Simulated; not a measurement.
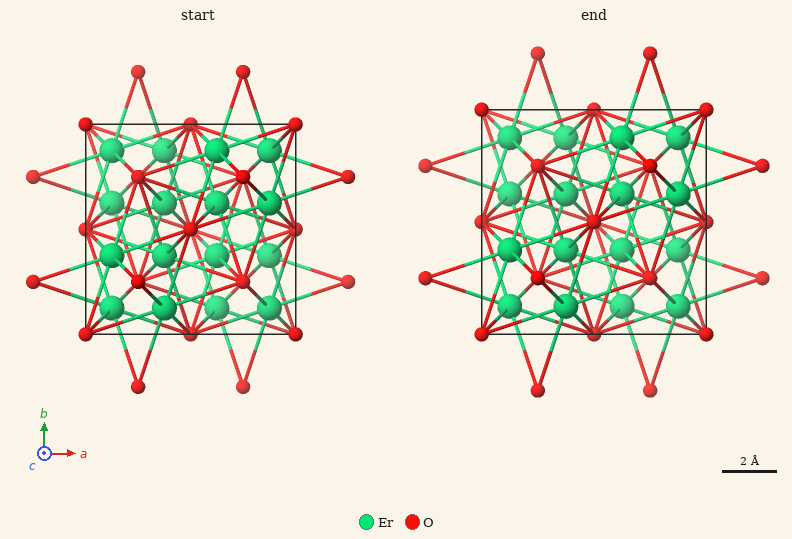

The structure of solid Er2O (a generated structure, set up in Fd-3m) (coarse preliminary run) before (left) and after (right) a relaxation, at one scale.

The picture is a ball-and-stick view of the conventional cell (4 times the calculation's cell), seen along the c axis. Lengths and directions refer to the drawn axes.

Method: DFT PBE, scalar-relativistic, plane waves, PAW; 4f electrons in the core of a trivalent norm-conserving potential. Settings: plane-wave cutoff 770 eV; k-point mesh 4 × 4 × 4; occupations gaussian; smearing width 0.1 eV; no spin polarisation; cell and atoms relaxed; force threshold 0.04 eV/Å; at most 70 steps.

### Summarise the run.

No atom moves by more than 0.005 Å relative to the cell. Cell: a = b = c 7.778 → 8.324 Å (+7.0 %). Volume +22.6 %. Near-neighbour distances that change, for instance: Er–O 3.225 → 3.451 Å, Er–Er 2.750 → 2.943 Å. The space group stays Fd-3m (No. 227). The energy falls by 0.741 eV per cell of the calculation in 3 accepted moves (4 points after the start). All forces vanish by symmetry, so only the cell relaxes. Pressure: 10.37 GPa at the start and 0.17 GPa at the end. At 1 point the geometry stayed and the basis and grid were re-selected for the new cell (energy shift of 11.9 meV per cell of the calculation at most each time).

The PBE cell relaxation behind this (6 atoms in its input) took 34 s (wall time) on one thread of Intel Xeon at 2.7 GHz, with a peak memory of 0.52 GiB. Launch command: `dft run input.yaml --threads 1 --pin off --max-ram 2560MiB --backend cpu --events-out ev --progress --plain --runs-dir out`. The host was shared, so the time is rough. The program was a development build.
